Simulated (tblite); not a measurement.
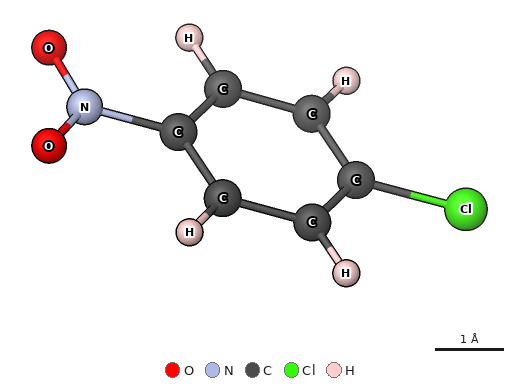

Starting structure of C6H4ClNO2. Style: ball-and-stick. Shown from a free direction.

Computed with GFN2-xTB geometry optimisation, gas phase (tblite).

```xyz
14

O    -2.9784    0.9907    0.3183
N    -2.3943   -0.0639    0.0853
O    -2.9325   -1.1669   -0.0791
C    -0.9230   -0.0190    0.0271
C    -0.2540    1.1887    0.2378
C     1.1385    1.2242    0.1701
C     1.8603    0.0560   -0.0809
Cl    3.5835    0.1067   -0.1425
C     1.1986   -1.1617   -0.2699
C    -0.2068   -1.2049   -0.2110
H    -0.8012    2.1100    0.4244
H     1.6628    2.1635    0.3250
H     1.7504   -2.0679   -0.4554
H    -0.7044   -2.1559   -0.3712
```

### Predict the outcome.

O3 moves most after the best rigid fit: 0.054 Å. By element the largest moves are O 0.054 Å, H 0.052 Å, N 0.047 Å, Cl 0.031 Å, C 0.025 Å. Among the contacts that change: N2–C4 1.473 → 1.442 Å, C9–C10 1.407 → 1.380 Å, N2–O3 1.238 → 1.212 Å, O1–N2 1.228 → 1.212 Å. Bond angles that change, for instance: C4–C10–H14 122.1° → 119.3°, C9–C10–H14 118.6° → 121.3°. After 14 geometry steps the energy has fallen by 0.106 eV. Cost: 0.28 s on 1 thread of Intel(R) Xeon(R) Platinum 8375C CPU @ 2.90GHz (shared host).

Final geometry:

```xyz
14

O    -2.9313    0.9718    0.3086
N    -2.3482   -0.0682    0.0912
O    -2.8857   -1.1406   -0.0807
C    -0.9079   -0.0263    0.0332
C    -0.2511    1.1837    0.2279
C     1.1269    1.2239    0.1735
C     1.8359    0.0533   -0.0745
Cl    3.5523    0.1035   -0.1425
C     1.1786   -1.1572   -0.2676
C    -0.1995   -1.1968   -0.2145
H    -0.8304    2.0741    0.4195
H     1.6541    2.1526    0.3217
H     1.7455   -2.0546   -0.4566
H    -0.7397   -2.1197   -0.3612
```

The end point in the same view:

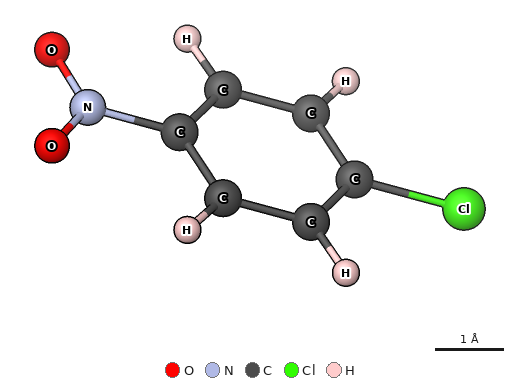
